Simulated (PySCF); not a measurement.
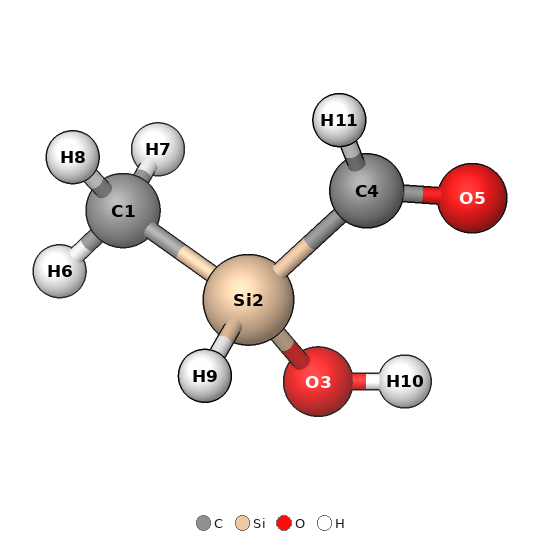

Computed geometry: GFN2-xTB optimisation. No frequency run is at hand to confirm it as a minimum. Method: B3LYP/pcJ-1 indirect spin-spin coupling, non-relativistic, gas phase (PySCF 2.14.0). Isotopes: 13C, 1H, 17O, 29Si.

Give the spin–spin coupling constants of these pairs, with the number of bonds between them: C1/Si2, Si2/H9, Si2/O3, Si2/H6, Si2/H11, Si2/O5, Si2/H7.

```json
{"pair": "C1, Si2", "bonds apart": "1", "J (Hz)": "−59.3"}
{"pair": "Si2, H9", "bonds apart": "1", "J (Hz)": "−234.4"}
{"pair": "Si2, O3", "bonds apart": "1", "J (Hz)": "−25.0"}
{"pair": "Si2, H6", "bonds apart": "2", "J (Hz)": "8.3"}
{"pair": "Si2, H11", "bonds apart": "2", "J (Hz)": "−49.4"}
{"pair": "Si2, O5", "bonds apart": "2", "J (Hz)": "4.2"}
{"pair": "Si2, H7", "bonds apart": "2", "J (Hz)": "7.1"}
```

The geometry is semi-empirical. Around Si such bond lengths and angles can be off by a tenth of an ångström or more and by several degrees, and values that hang on the shape move with them.

Cost: the B3LYP/pcJ-1 indirect spin-spin coupling run behind this (11 atoms in its input) needed 39 s (wall time) on one thread of Arm Neoverse N1, with a peak memory of 0.78 GiB. The host was shared with other jobs, which can slow a run.
